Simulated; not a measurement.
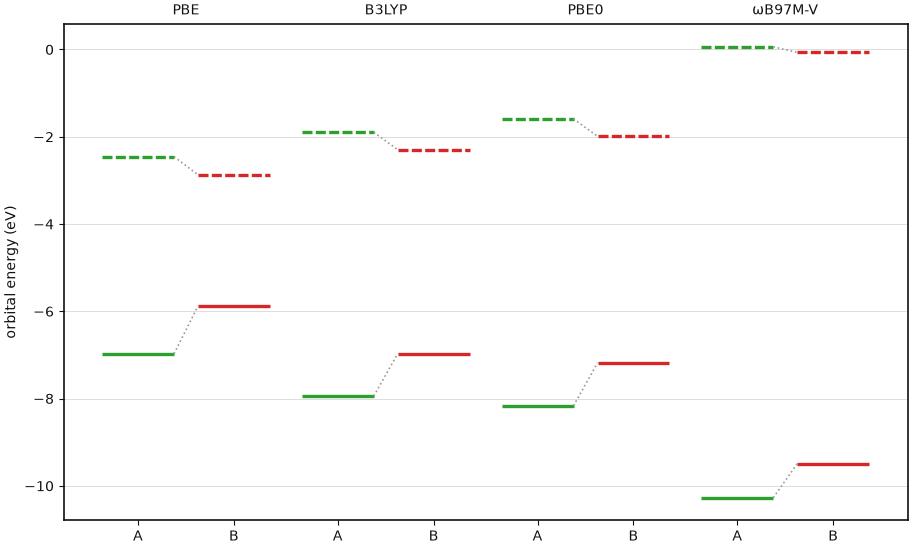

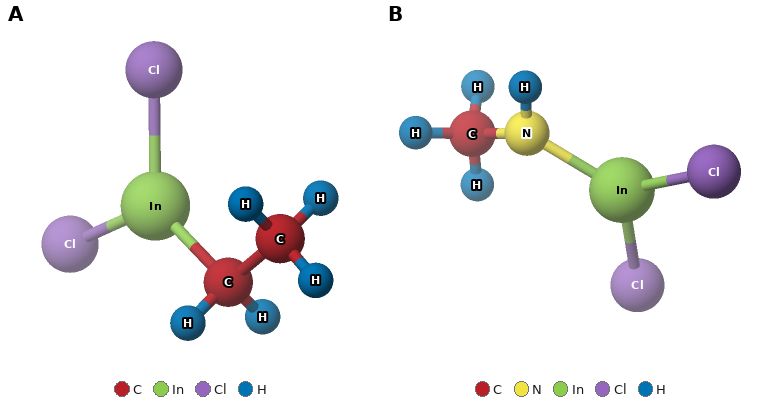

One change: A, C₂H₅Cl₂In (SMILES C[CH2][In]([Cl])[Cl]), becomes B, CH₄Cl₂InN (SMILES C[NH][In]([Cl])[Cl]). C₂H₅ on In is replaced by CH₄N (bound through N). HOMO (solid) and LUMO (dashed) computed in def2-TZVPP at PBE0-D4/def2-TZVP geometries, both minima by their frequencies, gas phase. Empty levels above zero depend strongly on the basis.

Question: What does the change do to HOMO and LUMO?

Answer: PBE: the HOMO rises by 1.09 eV, the LUMO falls by 0.41 eV, and the separation goes from 4.51 to 3.01 eV. B3LYP: the HOMO rises by 0.97 eV, the LUMO falls by 0.40 eV, and the separation goes from 6.04 to 4.67 eV. PBE0: the HOMO rises by 0.98 eV, the LUMO falls by 0.40 eV, and the separation goes from 6.57 to 5.19 eV. ωB97M-V: the HOMO rises by 0.78 eV, the LUMO falls by 0.13 eV, and the separation goes from 10.33 to 9.42 eV.

Question: Do the functionals agree on the effect?

Answer: They agree on the direction for both levels; the HOMO shift lies between 0.78 and 1.09 eV and the LUMO shift between −0.41 and −0.13 eV, while the separations themselves differ by up to 6.4 eV between functionals.

Known limits of this run: core potentials past krypton; spin-orbit coupling is left out, and with In it can shift these values; one conformer of each flexible molecule.
